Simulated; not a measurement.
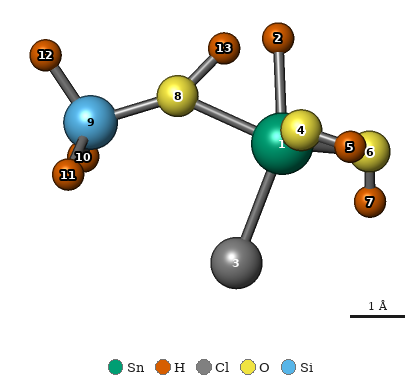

**Figure 1.** The input geometry (ball-and-stick view, seen at an oblique angle; atoms are numbered from 1 in the order of the input). Sticks mark near contacts. Bond lengths as drawn: Cl–Sn 2.40 Å, H–O 0.98 to 1.26 Å, H–Si 1.50 Å, H–Sn 2.02 Å, O–Si 1.71 Å and O–Sn 1.99 to 2.15 Å.

## Run report: SnSiH7ClO3, molecular dynamics (part 1 of 3)

SnSiH7ClO3, computed with RKS PBE/def2-SVP.

It belongs to a series of runs on one base structure; here: dynamics from the highest image of the converged band. Figures and captions count atoms from 1; the log counts them from 0 in places.

**Input**
```yaml
crystal:
  periodic: [false, false, false]
  atoms:
    - { symbol: Sn, position_ang: [-0.072771, 0.260023, 0.068026] }
    - { symbol: H, position_ang: [-0.929966, 0.600777, 1.865812] }
    - { symbol: Cl, position_ang: [1.866613, -0.459843, -1.144237] }
    - { symbol: O, position_ang: [-0.897559, 1.782599, -0.922411] }
    - { symbol: H, position_ang: [-1.524966, 1.416769, -1.578573] }
    - { symbol: O, position_ang: [-1.082056, -1.475479, 0.027902] }
    - { symbol: H, position_ang: [-0.535477, -2.083271, -0.51499] }
    - { symbol: O, position_ang: [1.116557, 1.243316, 1.564119] }
    - { symbol: Si, position_ang: [2.765342, 1.543661, 1.914054] }
    - { symbol: H, position_ang: [3.491862, 0.264268, 2.215178] }
    - { symbol: H, position_ang: [3.396375, 2.236541, 0.744426] }
    - { symbol: H, position_ang: [2.783049, 2.43247, 3.124066] }
    - { symbol: H, position_ang: [-0.009604, 0.99137, 2.068429] }
basis:
  gaussian: { orbitals: def2-SVP }
hamiltonian:
  xc: pbe
md:
  timestep: 0.5
  n_steps: 200
  ensemble: nve
  temperature: 300.0
  initial_velocities: maxwell_boltzmann
  seed: 8892
```

Run on 4 threads of Arm Neoverse V1, 24 GiB of memory available, shared host.

Launch command:
```bash
dft run input.yaml --threads 4 --pin off --max-ram 5120MiB --backend cpu --events-out ev --progress --plain --runs-dir out
```

**The program's output**
```
Engine: dft, aarch64-unknown-linux-gnu
Functional definition: PBE
  parameter kappa = 0.804
  parameter beta = 0.06672455060314922
  exchange = pbe_x(kappa = kappa, mu = beta*pi^2/3)
  correlation = pbe_c(beta = beta)
1517 factors; their error is unknown
mean field evaluation 1: about -32444.3424 eV, gradient 9.4e1 eV
mean field evaluation 2: about -32321.8965 eV, gradient 2.4e2 eV
mean field evaluation 4: about -32458.2673 eV, gradient 3.4e1 eV
mean field evaluation 8: about -32460.7424 eV, gradient 5.2e-1 eV
mean field evaluation 16: about -32460.6803 eV, gradient 2.2e-3 eV
mean field -32460.68033330 eV, -1192.9079996095 hartree, gradient 2.4e-5 eV, S^2 0.000000; 0 other end points of the search recorded, 0 dependent functions left out
the calculation of the forces begins
reference -32460.68038002 eV, -1192.9080013262 hartree; 42, 42 occupied and 97, 97 virtual orbitals, 1517 factors
md step     0: t =     0.00 fs  T =   300.0 K  F+E_penalty+E_count = -32460.68033330 eV  E_kin = 0.426558 eV  conserved = -32460.25377531 eV  (30 SCF iters)
these checks for a lower state are left out or cut short: starts, cluster_reference, orbital_swaps, neighbouring_geometries, increment
1517 factors; their error is unknown
mean field -32460.67370101 eV, -1192.9077558772 hartree, gradient 6.1e-6 eV, S^2 0.000000; 0 other end points of the search recorded, 0 dependent functions left out
the calculation of the forces begins
reference -32460.67374775 eV, -1192.9077575948 hartree; 42, 42 occupied and 97, 97 virtual orbitals, 1517 factors
md step     1: t =     0.50 fs  T =   295.4 K  F+E_penalty+E_count = -32460.67370101 eV  E_kin = 0.420040 eV  conserved = -32460.25366078 eV  (34 SCF iters)
[... from here on the SCF iterations and repeated set-up lines of each step are left out, up to the last step ...]
md step     2: t =     1.00 fs  T =   283.3 K  F+E_penalty+E_count = -32460.65600935 eV  E_kin = 0.402755 eV  conserved = -32460.25325393 eV  (34 SCF iters)
md step     3: t =     1.50 fs  T =   267.9 K  F+E_penalty+E_count = -32460.63365937 eV  E_kin = 0.380919 eV  conserved = -32460.25274003 eV  (33 SCF iters)
md step     4: t =     2.00 fs  T =   254.7 K  F+E_penalty+E_count = -32460.61455455 eV  E_kin = 0.362141 eV  conserved = -32460.25241310 eV  (33 SCF iters)
md step     5: t =     2.50 fs  T =   247.0 K  F+E_penalty+E_count = -32460.60369551 eV  E_kin = 0.351235 eV  conserved = -32460.25246061 eV  (34 SCF iters)
md step     6: t =     3.00 fs  T =   244.5 K  F+E_penalty+E_count = -32460.60042441 eV  E_kin = 0.347622 eV  conserved = -32460.25280282 eV  (34 SCF iters)
md step     7: t =     3.50 fs  T =   243.6 K  F+E_penalty+E_count = -32460.59957241 eV  E_kin = 0.346397 eV  conserved = -32460.25317505 eV  (34 SCF iters)
md step     8: t =     4.00 fs  T =   240.5 K  F+E_penalty+E_count = -32460.59535364 eV  E_kin = 0.342000 eV  conserved = -32460.25335316 eV  (33 SCF iters)
md step     9: t =     4.50 fs  T =   233.2 K  F+E_penalty+E_count = -32460.58480193 eV  E_kin = 0.331520 eV  conserved = -32460.25328223 eV  (33 SCF iters)
md step    10: t =     5.00 fs  T =   222.0 K  F+E_penalty+E_count = -32460.56876120 eV  E_kin = 0.315716 eV  conserved = -32460.25304550 eV  (33 SCF iters)
md step    11: t =     5.50 fs  T =   209.6 K  F+E_penalty+E_count = -32460.55073777 eV  E_kin = 0.297968 eV  conserved = -32460.25277006 eV  (33 SCF iters)
md step    12: t =     6.00 fs  T =   198.6 K  F+E_penalty+E_count = -32460.53496503 eV  E_kin = 0.282405 eV  conserved = -32460.25256016 eV  (34 SCF iters)
md step    13: t =     6.50 fs  T =   191.5 K  F+E_penalty+E_count = -32460.52472820 eV  E_kin = 0.272252 eV  conserved = -32460.25247654 eV  (34 SCF iters)
md step    14: t =     7.00 fs  T =   189.1 K  F+E_penalty+E_count = -32460.52134364 eV  E_kin = 0.268803 eV  conserved = -32460.25254053 eV  (34 SCF iters)
md step    15: t =     7.50 fs  T =   190.6 K  F+E_penalty+E_count = -32460.52379478 eV  E_kin = 0.271057 eV  conserved = -32460.25273754 eV  (33 SCF iters)
md step    16: t =     8.00 fs  T =   194.1 K  F+E_penalty+E_count = -32460.52896715 eV  E_kin = 0.275949 eV  conserved = -32460.25301808 eV  (34 SCF iters)
md step    17: t =     8.50 fs  T =   196.4 K  F+E_penalty+E_count = -32460.53248628 eV  E_kin = 0.279193 eV  conserved = -32460.25329337 eV  (31 SCF iters)
md step    18: t =     9.00 fs  T =   194.6 K  F+E_penalty+E_count = -32460.53019210 eV  E_kin = 0.276753 eV  conserved = -32460.25343902 eV  (34 SCF iters)
md step    19: t =     9.50 fs  T =   187.6 K  F+E_penalty+E_count = -32460.52008440 eV  E_kin = 0.266745 eV  conserved = -32460.25333913 eV  (34 SCF iters)
md step    20: t =    10.00 fs  T =   176.6 K  F+E_penalty+E_count = -32460.50402227 eV  E_kin = 0.251051 eV  conserved = -32460.25297173 eV  (34 SCF iters)
md step    21: t =    10.50 fs  T =   165.6 K  F+E_penalty+E_count = -32460.48789499 eV  E_kin = 0.235409 eV  conserved = -32460.25248604 eV  (34 SCF iters)
md step    22: t =    11.00 fs  T =   159.7 K  F+E_penalty+E_count = -32460.47923051 eV  E_kin = 0.227069 eV  conserved = -32460.25216111 eV  (34 SCF iters)
md step    23: t =    11.50 fs  T =   162.3 K  F+E_penalty+E_count = -32460.48298416 eV  E_kin = 0.230772 eV  conserved = -32460.25221200 eV  (34 SCF iters)
md step    24: t =    12.00 fs  T =   172.9 K  F+E_penalty+E_count = -32460.49837604 eV  E_kin = 0.245773 eV  conserved = -32460.25260337 eV  (33 SCF iters)
md step    25: t =    12.50 fs  T =   187.3 K  F+E_penalty+E_count = -32460.51941171 eV  E_kin = 0.266329 eV  conserved = -32460.25308272 eV  (33 SCF iters)
md step    26: t =    13.00 fs  T =   200.6 K  F+E_penalty+E_count = -32460.53861957 eV  E_kin = 0.285228 eV  conserved = -32460.25339194 eV  (33 SCF iters)
md step    27: t =    13.50 fs  T =   209.3 K  F+E_penalty+E_count = -32460.55097869 eV  E_kin = 0.297548 eV  conserved = -32460.25343107 eV  (33 SCF iters)
md step    28: t =    14.00 fs  T =   212.6 K  F+E_penalty+E_count = -32460.55559544 eV  E_kin = 0.302339 eV  conserved = -32460.25325601 eV  (33 SCF iters)
md step    29: t =    14.50 fs  T =   212.4 K  F+E_penalty+E_count = -32460.55499099 eV  E_kin = 0.302000 eV  conserved = -32460.25299134 eV  (32 SCF iters)
md step    30: t =    15.00 fs  T =   211.3 K  F+E_penalty+E_count = -32460.55323466 eV  E_kin = 0.300483 eV  conserved = -32460.25275182 eV  (32 SCF iters)
md step    31: t =    15.50 fs  T =   212.0 K  F+E_penalty+E_count = -32460.55410944 eV  E_kin = 0.301494 eV  conserved = -32460.25261557 eV  (32 SCF iters)
md step    32: t =    16.00 fs  T =   216.1 K  F+E_penalty+E_count = -32460.55983878 eV  E_kin = 0.307222 eV  conserved = -32460.25261713 eV  (32 SCF iters)
md step    33: t =    16.50 fs  T =   223.5 K  F+E_penalty+E_count = -32460.57047991 eV  E_kin = 0.317725 eV  conserved = -32460.25275536 eV  (31 SCF iters)
md step    34: t =    17.00 fs  T =   232.7 K  F+E_penalty+E_count = -32460.58392843 eV  E_kin = 0.330934 eV  conserved = -32460.25299417 eV  (31 SCF iters)
md step    35: t =    17.50 fs  T =   241.4 K  F+E_penalty+E_count = -32460.59654080 eV  E_kin = 0.343286 eV  conserved = -32460.25325454 eV  (32 SCF iters)
md step    36: t =    18.00 fs  T =   246.9 K  F+E_penalty+E_count = -32460.60443459 eV  E_kin = 0.351016 eV  conserved = -32460.25341842 eV  (30 SCF iters)
md step    37: t =    18.50 fs  T =   247.6 K  F+E_penalty+E_count = -32460.60535105 eV  E_kin = 0.351988 eV  conserved = -32460.25336350 eV  (32 SCF iters)
md step    38: t =    19.00 fs  T =   244.3 K  F+E_penalty+E_count = -32460.60047119 eV  E_kin = 0.347425 eV  conserved = -32460.25304610 eV  (32 SCF iters)
md step    39: t =    19.50 fs  T =   240.8 K  F+E_penalty+E_count = -32460.59492887 eV  E_kin = 0.342341 eV  conserved = -32460.25258825 eV  (31 SCF iters)
md step    40: t =    20.00 fs  T =   241.6 K  F+E_penalty+E_count = -32460.59580718 eV  E_kin = 0.343542 eV  conserved = -32460.25226562 eV  (31 SCF iters)
md step    41: t =    20.50 fs  T =   250.1 K  F+E_penalty+E_count = -32460.60798205 eV  E_kin = 0.355661 eV  conserved = -32460.25232104 eV  (31 SCF iters)
md step    42: t =    21.00 fs  T =   265.7 K  F+E_penalty+E_count = -32460.63056423 eV  E_kin = 0.377815 eV  conserved = -32460.25274923 eV  (31 SCF iters)
md step    43: t =    21.50 fs  T =   283.9 K  F+E_penalty+E_count = -32460.65699753 eV  E_kin = 0.403708 eV  conserved = -32460.25328956 eV  (31 SCF iters)
md step    44: t =    22.00 fs  T =   299.1 K  F+E_penalty+E_count = -32460.67890336 eV  E_kin = 0.425261 eV  conserved = -32460.25364229 eV  (31 SCF iters)
md step    45: t =    22.50 fs  T =   307.3 K  F+E_penalty+E_count = -32460.69061519 eV  E_kin = 0.436947 eV  conserved = -32460.25366794 eV  (31 SCF iters)
md step    46: t =    23.00 fs  T =   308.1 K  F+E_penalty+E_count = -32460.69144067 eV  E_kin = 0.438026 eV  conserved = -32460.25341449 eV  (31 SCF iters)
md step    47: t =    23.50 fs  T =   303.9 K  F+E_penalty+E_count = -32460.68508797 eV  E_kin = 0.432062 eV  conserved = -32460.25302566 eV  (31 SCF iters)
md step    48: t =    24.00 fs  T =   298.8 K  F+E_penalty+E_count = -32460.67749470 eV  E_kin = 0.424839 eV  conserved = -32460.25265547 eV  (31 SCF iters)
md step    49: t =    24.50 fs  T =   296.8 K  F+E_penalty+E_count = -32460.67443071 eV  E_kin = 0.422016 eV  conserved = -32460.25241513 eV  (31 SCF iters)
md step    50: t =    25.00 fs  T =   300.5 K  F+E_penalty+E_count = -32460.67967074 eV  E_kin = 0.427302 eV  conserved = -32460.25236879 eV  (31 SCF iters)
md step    51: t =    25.50 fs  T =   310.5 K  F+E_penalty+E_count = -32460.69395008 eV  E_kin = 0.441421 eV  conserved = -32460.25252939 eV  (31 SCF iters)
md step    52: t =    26.00 fs  T =   324.9 K  F+E_penalty+E_count = -32460.71477190 eV  E_kin = 0.461918 eV  conserved = -32460.25285384 eV  (31 SCF iters)
md step    53: t =    26.50 fs  T =   340.3 K  F+E_penalty+E_count = -32460.73714657 eV  E_kin = 0.483911 eV  conserved = -32460.25323543 eV  (31 SCF iters)
md step    54: t =    27.00 fs  T =   352.9 K  F+E_penalty+E_count = -32460.75534486 eV  E_kin = 0.501835 eV  conserved = -32460.25350988 eV  (31 SCF iters)
md step    55: t =    27.50 fs  T =   360.1 K  F+E_penalty+E_count = -32460.76547175 eV  E_kin = 0.511962 eV  conserved = -32460.25350964 eV  (31 SCF iters)
md step    56: t =    28.00 fs  T =   362.1 K  F+E_penalty+E_count = -32460.76795985 eV  E_kin = 0.514787 eV  conserved = -32460.25317296 eV  (32 SCF iters)
md step    57: t =    28.50 fs  T =   362.7 K  F+E_penalty+E_count = -32460.76830747 eV  E_kin = 0.515653 eV  conserved = -32460.25265436 eV  (31 SCF iters)
md step    58: t =    29.00 fs  T =   367.3 K  F+E_penalty+E_count = -32460.77456243 eV  E_kin = 0.522270 eV  conserved = -32460.25229224 eV  (31 SCF iters)
md step    59: t =    29.50 fs  T =   379.7 K  F+E_penalty+E_count = -32460.79220530 eV  E_kin = 0.539833 eV  conserved = -32460.25237260 eV  (31 SCF iters)
md step    60: t =    30.00 fs  T =   398.8 K  F+E_penalty+E_count = -32460.81995704 eV  E_kin = 0.567085 eV  conserved = -32460.25287168 eV  (31 SCF iters)
md step    61: t =    30.50 fs  T =   419.7 K  F+E_penalty+E_count = -32460.85015646 eV  E_kin = 0.596690 eV  conserved = -32460.25346688 eV  (31 SCF iters)
md step    62: t =    31.00 fs  T =   435.9 K  F+E_penalty+E_count = -32460.87353305 eV  E_kin = 0.619722 eV  conserved = -32460.25381110 eV  (32 SCF iters)
md step    63: t =    31.50 fs  T =   443.6 K  F+E_penalty+E_count = -32460.88449190 eV  E_kin = 0.630731 eV  conserved = -32460.25376128 eV  (32 SCF iters)
md step    64: t =    32.00 fs  T =   443.1 K  F+E_penalty+E_count = -32460.88343719 eV  E_kin = 0.630032 eV  conserved = -32460.25340504 eV  (32 SCF iters)
md step    65: t =    32.50 fs  T =   437.9 K  F+E_penalty+E_count = -32460.87563547 eV  E_kin = 0.622701 eV  conserved = -32460.25293448 eV  (32 SCF iters)
md step    66: t =    33.00 fs  T =   433.1 K  F+E_penalty+E_count = -32460.86829518 eV  E_kin = 0.615758 eV  conserved = -32460.25253694 eV  (32 SCF iters)
md step    67: t =    33.50 fs  T =   432.7 K  F+E_penalty+E_count = -32460.86760638 eV  E_kin = 0.615269 eV  conserved = -32460.25233756 eV  (32 SCF iters)
md step    68: t =    34.00 fs  T =   439.1 K  F+E_penalty+E_count = -32460.87671003 eV  E_kin = 0.624326 eV  conserved = -32460.25238367 eV  (32 SCF iters)
md step    69: t =    34.50 fs  T =   451.7 K  F+E_penalty+E_count = -32460.89489597 eV  E_kin = 0.642247 eV  conserved = -32460.25264885 eV  (32 SCF iters)
md step    70: t =    35.00 fs  T =   467.7 K  F+E_penalty+E_count = -32460.91802526 eV  E_kin = 0.664987 eV  conserved = -32460.25303873 eV  (32 SCF iters)
md step    71: t =    35.50 fs  T =   482.9 K  F+E_penalty+E_count = -32460.94006102 eV  E_kin = 0.686654 eV  conserved = -32460.25340750 eV  (32 SCF iters)
md step    72: t =    36.00 fs  T =   493.6 K  F+E_penalty+E_count = -32460.95538715 eV  E_kin = 0.701788 eV  conserved = -32460.25359920 eV  (32 SCF iters)
md step    73: t =    36.50 fs  T =   497.7 K  F+E_penalty+E_count = -32460.96122296 eV  E_kin = 0.707708 eV  conserved = -32460.25351460 eV  (32 SCF iters)
md step    74: t =    37.00 fs  T =   496.5 K  F+E_penalty+E_count = -32460.95908200 eV  E_kin = 0.705903 eV  conserved = -32460.25317893 eV  (33 SCF iters)
md step    75: t =    37.50 fs  T =   493.4 K  F+E_penalty+E_count = -32460.95425874 eV  E_kin = 0.701491 eV  conserved = -32460.25276817 eV  (32 SCF iters)
md step    76: t =    38.00 fs  T =   492.7 K  F+E_penalty+E_count = -32460.95307559 eV  E_kin = 0.700542 eV  conserved = -32460.25253340 eV  (33 SCF iters)
md step    77: t =    38.50 fs  T =   496.9 K  F+E_penalty+E_count = -32460.95910657 eV  E_kin = 0.706477 eV  conserved = -32460.25262918 eV  (30 SCF iters)
md step    78: t =    39.00 fs  T =   504.9 K  F+E_penalty+E_count = -32460.97088587 eV  E_kin = 0.717902 eV  conserved = -32460.25298357 eV  (33 SCF iters)
md step    79: t =    39.50 fs  T =   513.2 K  F+E_penalty+E_count = -32460.98300906 eV  E_kin = 0.729664 eV  conserved = -32460.25334521 eV  (33 SCF iters)
md step    80: t =    40.00 fs  T =   517.9 K  F+E_penalty+E_count = -32460.98988010 eV  E_kin = 0.736396 eV  conserved = -32460.25348382 eV  (33 SCF iters)
md step    81: t =    40.50 fs  T =   517.5 K  F+E_penalty+E_count = -32460.98918268 eV  E_kin = 0.735837 eV  conserved = -32460.25334520 eV  (33 SCF iters)
md step    82: t =    41.00 fs  T =   513.3 K  F+E_penalty+E_count = -32460.98281889 eV  E_kin = 0.729784 eV  conserved = -32460.25303506 eV  (33 SCF iters)
md step    83: t =    41.50 fs  T =   508.3 K  F+E_penalty+E_count = -32460.97540969 eV  E_kin = 0.722697 eV  conserved = -32460.25271309 eV  (33 SCF iters)
md step    84: t =    42.00 fs  T =   505.9 K  F+E_penalty+E_count = -32460.97187525 eV  E_kin = 0.719373 eV  conserved = -32460.25250205 eV  (33 SCF iters)
md step    85: t =    42.50 fs  T =   508.5 K  F+E_penalty+E_count = -32460.97550751 eV  E_kin = 0.723058 eV  conserved = -32460.25244936 eV  (33 SCF iters)
md step    86: t =    43.00 fs  T =   516.7 K  F+E_penalty+E_count = -32460.98717394 eV  E_kin = 0.734640 eV  conserved = -32460.25253436 eV  (33 SCF iters)
md step    87: t =    43.50 fs  T =   529.5 K  F+E_penalty+E_count = -32461.00558509 eV  E_kin = 0.752883 eV  conserved = -32460.25270199 eV  (33 SCF iters)
md step    88: t =    44.00 fs  T =   545.2 K  F+E_penalty+E_count = -32461.02811788 eV  E_kin = 0.775212 eV  conserved = -32460.25290575 eV  (33 SCF iters)
md step    89: t =    44.50 fs  T =   561.5 K  F+E_penalty+E_count = -32461.05155162 eV  E_kin = 0.798425 eV  conserved = -32460.25312656 eV  (32 SCF iters)
md step    90: t =    45.00 fs  T =   576.1 K  F+E_penalty+E_count = -32461.07243540 eV  E_kin = 0.819090 eV  conserved = -32460.25334519 eV  (32 SCF iters)
md step    91: t =    45.50 fs  T =   586.6 K  F+E_penalty+E_count = -32461.08752237 eV  E_kin = 0.834041 eV  conserved = -32460.25348164 eV  (32 SCF iters)
md step    92: t =    46.00 fs  T =   591.9 K  F+E_penalty+E_count = -32461.09500882 eV  E_kin = 0.841593 eV  conserved = -32460.25341590 eV  (33 SCF iters)
md step    93: t =    46.50 fs  T =   593.0 K  F+E_penalty+E_count = -32461.09621808 eV  E_kin = 0.843102 eV  conserved = -32460.25311628 eV  (32 SCF iters)
md step    94: t =    47.00 fs  T =   593.0 K  F+E_penalty+E_count = -32461.09590156 eV  E_kin = 0.843160 eV  conserved = -32460.25274117 eV  (32 SCF iters)
md step    95: t =    47.50 fs  T =   595.9 K  F+E_penalty+E_count = -32461.09980580 eV  E_kin = 0.847260 eV  conserved = -32460.25254615 eV  (33 SCF iters)
md step    96: t =    48.00 fs  T =   603.6 K  F+E_penalty+E_count = -32461.11091929 eV  E_kin = 0.858264 eV  conserved = -32460.25265493 eV  (30 SCF iters)
md step    97: t =    48.50 fs  T =   615.2 K  F+E_penalty+E_count = -32461.12764371 eV  E_kin = 0.874687 eV  conserved = -32460.25295649 eV  (33 SCF iters)
md step    98: t =    49.00 fs  T =   627.4 K  F+E_penalty+E_count = -32461.14535508 eV  E_kin = 0.892118 eV  conserved = -32460.25323678 eV  (34 SCF iters)
md step    99: t =    49.50 fs  T =   637.3 K  F+E_penalty+E_count = -32461.15956416 eV  E_kin = 0.906203 eV  conserved = -32460.25336116 eV  (34 SCF iters)
md step   100: t =    50.00 fs  T =   643.3 K  F+E_penalty+E_count = -32461.16805733 eV  E_kin = 0.914733 eV  conserved = -32460.25332387 eV  (33 SCF iters)
md step   101: t =    50.50 fs  T =   645.6 K  F+E_penalty+E_count = -32461.17116601 eV  E_kin = 0.917984 eV  conserved = -32460.25318172 eV  (34 SCF iters)
md step   102: t =    51.00 fs  T =   645.6 K  F+E_penalty+E_count = -32461.17099919 eV  E_kin = 0.918011 eV  conserved = -32460.25298772 eV  (33 SCF iters)
md step   103: t =    51.50 fs  T =   645.5 K  F+E_penalty+E_count = -32461.17060418 eV  E_kin = 0.917822 eV  conserved = -32460.25278232 eV  (33 SCF iters)
md step   104: t =    52.00 fs  T =   647.5 K  F+E_penalty+E_count = -32461.17322047 eV  E_kin = 0.920593 eV  conserved = -32460.25262796 eV  (32 SCF iters)
md step   105: t =    52.50 fs  T =   653.1 K  F+E_penalty+E_count = -32461.18120118 eV  E_kin = 0.928578 eV  conserved = -32460.25262367 eV  (33 SCF iters)
```

Time and hardware: the PBE/def2-SVP dynamics run behind this (13 atoms in its input) took 6.7 min of wall time on 4 threads of Arm Neoverse V1. The machine was shared, and the program was a development build.
